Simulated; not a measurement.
## SbSi$_{3}$: single-point calculation

The run: single-point calculation of SbSi$_{3}$ (Pm-3n, 8 atoms in the cell). Method and program: DFT PBE, scalar-relativistic, plane waves, PAW, no spin polarisation.

The structure was made by swapping elements on the sites of another compound; it need not be a known phase. It belongs to a series of runs on one base structure; here: A15 type (Pm-3n, No. 223).

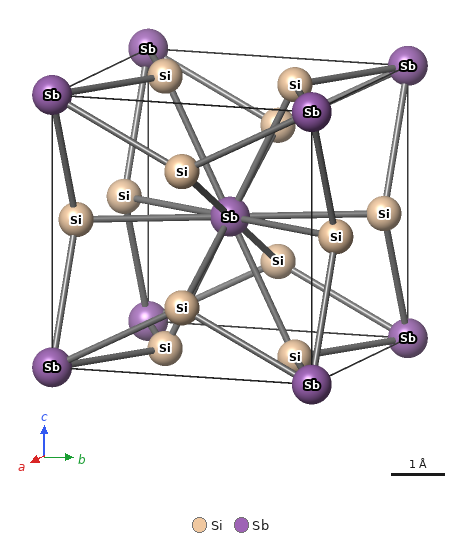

Fig. 1: The input geometry (ball-and-stick view of the cell of the calculation, seen slightly off an axis).

### Summary

- outcome: converged
- space group (tolerance 0.01 Å): Pm-3n (223)
- electrons treated: 54
- free energy: −16778.0527 eV
- Fermi energy: 10.221 eV
- gap on the k-point mesh: none (metallic)
- pressure: 0.93 GPa
- largest force (length of the vector): under 0.001 eV/Å
- hardware: 1 thread of AMD EPYC (Zen 3), 64 GiB of memory available, shared host
- wall time: 2.7 s
- peak memory: 0.44 GiB

### Input file
```yaml
crystal:
  lattice:
    - [5.3174374648, 0.0, 0.0]
    - [0.0, 5.3174374648, 0.0]
    - [0.0, 0.0, 5.3174374648]
  atoms:
    - { symbol: Si, position: [0.0, 0.5, 0.25] }
    - { symbol: Si, position: [0.0, 0.5, 0.75] }
    - { symbol: Si, position: [0.25, 0.0, 0.5] }
    - { symbol: Si, position: [0.75, 0.0, 0.5] }
    - { symbol: Si, position: [0.5, 0.75, 0.0] }
    - { symbol: Si, position: [0.5, 0.25, 0.0] }
    - { symbol: Sb, position: [0.0, 0.0, 0.0] }
    - { symbol: Sb, position: [0.5, 0.5, 0.5] }
basis:
  ecutwfc: 420
kpoints:
  mp_grid: { grid: [4, 4, 4] }
hamiltonian:
  xc: pbe
scf:
  occupations: { method: gaussian, width: 0.1 }
  lower_state_search: "off"
output:
  forces: true
  stress: true
  eigenvalues: true
```

Command:
```bash
dft run input.yaml --threads 1 --pin off --max-ram 2560MiB --backend cpu --events-out ev --progress --plain --runs-dir out
```

### Output
```
Engine: dft, x86_64-unknown-linux-gnu
Pseudopotentials: kind: paw
Pseudopotential: Si, paw, valence charge 4, recommended cutoff 420 eV (normal), Si.paw
Pseudopotential: Sb, paw, valence charge 15, recommended cutoff 420 eV (normal), Sb.paw
Functional definition: PBE
  parameter kappa = 0.804
  parameter beta = 0.06672455060314922
  exchange = pbe_x(kappa = kappa, mu = beta*pi^2/3)
  correlation = pbe_c(beta = beta)
Crystal: 8 atoms, lattice volume = 150.351 Å³
Basis set: ecut = 420 eV, 2945 PW (Γ), exchange–correlation on 72×72×72 points (8 copies of the dense FFT grid, shifted against one another)
Bands: 35, of which v1, the nominal top of the filled ones, is band 27 counted from 1 (26 counted from 0)
Symmetry: 48 space group operations
Space group: Pm-3n (ITA 223), of the structure as read, at distance tolerance 5.3e-5 Å
k-points: 10 of 64
Non-local potential: Si, projectors of the file, l = 0: 2, l = 1: 2, l = 2: 2
Non-local potential: Sb, projectors of the file, l = 0: 2, l = 1: 2, l = 2: 2, l = 3: 2
PAW form: soft (Blöchl's): semilocal exchange-correlation on the pseudo side does not see the compensation charge
PAW one-centre angular grid: Si, 110 points (default); XC on 64 Gauss nodes
PAW one-centre angular grid: Sb, 590 points (default); XC on 64 Gauss nodes
Initial density: superposition of atomic densities (neutral atoms: chi_scale 0, normalization atom), corrected by the library's trained network
Initial wavefunctions: pseudopotential atomic-orbital guess
Functional: x = pbe(κ = 0.804, μ = 0.2195149727645171), c = pbe(β = 0.06672455060314922)
SCF iter   1: F=—  HF=-16778.052734 eV  |F-HF|=—  |Δ(HF+E_count)|=         —  Δρ=1.69e-3  dr2=2.34e-3  ethr=1.77e-3  ⟨swp⟩=6.1  Hψ=1572  notcnv=0
preconditioner: auto → Kerker (q_TF=auto, 2.300 Å⁻¹)  [metal: Δε(μ)=0.059 eV  Ē_g=7.191 eV  σ=0.100 eV  W_gap=0.31  n_scr=26 (ndim 8)  ℏωp=17.7 eV  f_vac=0.000  D(μ)=4.23/eV (n_scr^D=26)]
SCF iter   2: F=—  HF=-16778.052192 eV  |F-HF|=—  |Δ(HF+E_count)|=   5.42e-4  Δρ=1.00e-3  dr2=8.43e-4  ethr=4.33e-6  ⟨swp⟩=2.0  Hψ=686  notcnv=0
SCF iter   3: F=—  HF=-16778.052674 eV  |F-HF|=—  |Δ(HF+E_count)|=   4.81e-4  Δρ=3.30e-4  dr2=1.26e-4  ethr=1.56e-6  ⟨swp⟩=2.1  Hψ=581  notcnv=0
SCF iter   4: F=—  HF=-16778.052624 eV  |F-HF|=—  |Δ(HF+E_count)|=   4.96e-5  Δρ=1.32e-4  dr2=2.35e-5  ethr=2.33e-7  ⟨swp⟩=2.2  Hψ=506  notcnv=0
SCF iter   5: F=—  HF=-16778.052720 eV  |F-HF|=—  |Δ(HF+E_count)|=   9.64e-5  Δρ=1.77e-5  dr2=4.21e-7  ethr=4.34e-8  ⟨swp⟩=2.0  Hψ=598  notcnv=0
SCF iter   6: F=-16778.052720 eV  HF=-16778.052720 eV  |F-HF|=1.05e-8  |Δ(HF+E_count)|=   2.92e-9  Δρ=2.97e-6  dr2=1.42e-8  ethr=1.85e-10  ⟨swp⟩=8.6  Hψ=1577  notcnv=0
SCF 1 converged in 6 iterations: F = -16778.052720 eV  dr2 = 1.42e-8
  greatest PAW one-centre occupation: 0.996 electrons in one spin orbital (limit 2), on the Sb atom at site 7 (counted from 0), in its partial waves of l = 2
SCF converged after 6 iterations
Free energy (F): -16778.052720 eV
Harris-Foulkes:  -16778.052720 eV  (|F-HF|=1.05e-8)
Internal energy: -16778.031447 eV  (E = F + TS)
E sigma→0 (E₀):  -16778.042084 eV
Entropy (-TS):   -0.021273 eV (-2.659 meV/atom)
Fermi energy:    10.221074 eV
--- Per-component energies (eV) ---
  E_band       = -217.149805
  E_kinetic    = 646.285436
  E_local      = -3547.040035  (includes V_loc(G=0)·N_el)
  E_nonlocal   = 880.572040
  E_hartree    = 1637.581639
  E_xc         = -608.676954
  E_vxc        = -473.360177  (∫ρ·V_xc dr)
  E_paw        = -12222.152065  (= ΣΔE_a)
  E_vpaw       = -998.762373  (= ΣTr[D̂ρ^β])
  E_aug_tail   = 0.000045  (compensation charges beyond the density's cutoff)
  E_ewald      = -3564.601553
  E_smearing   = -0.021273  (= −TS)
  E_closure    = -0.000000  (closes the sum)
  Σ components = -16778.052720   (vs F -16778.052720, Δ=0.00e0)
--- Forces (eV/Å), atoms counted from 1 ---
  atom   1  Si    -0.00000000     0.00000000    -0.00000000
  atom   2  Si    -0.00000000     0.00000000     0.00000000
  atom   3  Si     0.00000000     0.00000000     0.00000000
  atom   4  Si     0.00000000    -0.00000000     0.00000000
  atom   5  Si    -0.00000000    -0.00000000     0.00000000
  atom   6  Si     0.00000000     0.00000000     0.00000000
  atom   7  Sb     0.00000000    -0.00000000    -0.00000000
  atom   8  Sb     0.00000000    -0.00000000     0.00000000
  max |Σ_I F_I| component: 3.12e-17 eV/Å
--- Stress (GPa, compression-positive) ---
        0.934915      -0.000000       0.000000
       -0.000000       0.934915       0.000000
        0.000000      -0.000000       0.934915
  P = ⅓ Tr σ = 0.9349 GPa (9.349 kbar)
--- Band table (eV; the first three rows and the last of 10) ---
  k-point 0: bands = ["-19.1646", "-19.1646", "-19.1624", "-19.1624", "-19.1587", "-19.1587", "-19.1587", "-19.1558", "-19.1558", "-19.1558", "-3.2090", "0.1597", "2.0157", "2.0157", "2.9369", "2.9369", "2.9369", "5.0702", "6.6611", "6.6611", "7.1213", "7.1213", "7.1213", "7.4217", "7.4217", "7.4217", "9.0808", "9.0808", "9.0808", "10.0825", "12.5753", "12.5753", "12.5753", "12.6377", "12.6377"]
  k-point 1: bands = ["-19.1642", "-19.1640", "-19.1627", "-19.1624", "-19.1583", "-19.1583", "-19.1583", "-19.1563", "-19.1563", "-19.1562", "-2.8911", "-0.5627", "1.4037", "2.3014", "3.2475", "3.2475", "3.7772", "4.4067", "5.7792", "5.8256", "5.8256", "6.5326", "7.5661", "7.5661", "8.5849", "9.3666", "9.4803", "9.9771", "10.3308", "10.3308", "11.2520", "11.2520", "11.5425", "12.7205", "14.1058"]
  k-point 2: bands = ["-19.1635", "-19.1635", "-19.1629", "-19.1629", "-19.1574", "-19.1574", "-19.1573", "-19.1573", "-19.1572", "-19.1572", "-1.9564", "-1.9564", "2.1641", "2.1641", "3.2803", "3.2803", "3.9218", "3.9218", "4.5839", "4.5839", "7.3537", "7.3537", "8.0230", "8.0230", "8.8361", "8.8361", "9.4115", "9.4115", "10.2123", "10.2123", "12.4968", "12.4968", "13.3295", "13.3295", "13.3657"]
  k-point 9: bands = ["-19.1626", "-19.1626", "-19.1626", "-19.1626", "-19.1575", "-19.1575", "-19.1575", "-19.1575", "-19.1575", "-19.1575", "-0.4031", "-0.4031", "1.1742", "1.1742", "1.1742", "1.1742", "1.1742", "1.1742", "10.2756", "10.2756", "10.2756", "10.2756", "10.2756", "10.2756", "10.9434", "10.9434", "11.2829", "11.2829", "11.2829", "11.2829", "11.2829", "11.2829", "11.4792", "11.4792", "11.4792"]
```

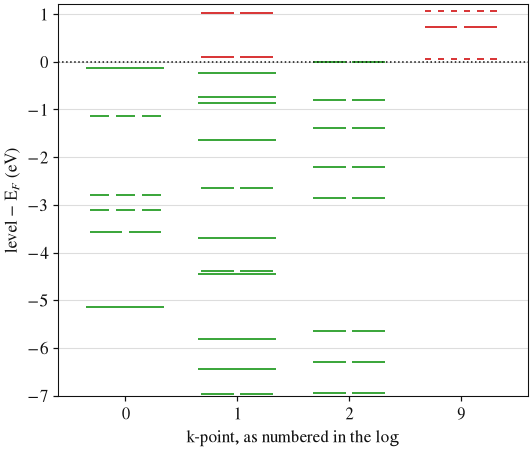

Fig. 2: Kohn–Sham levels near the Fermi level (dotted) at the few k-points that the log prints; levels within 0.02 eV of each other stand side by side. The system is metallic on the full mesh.
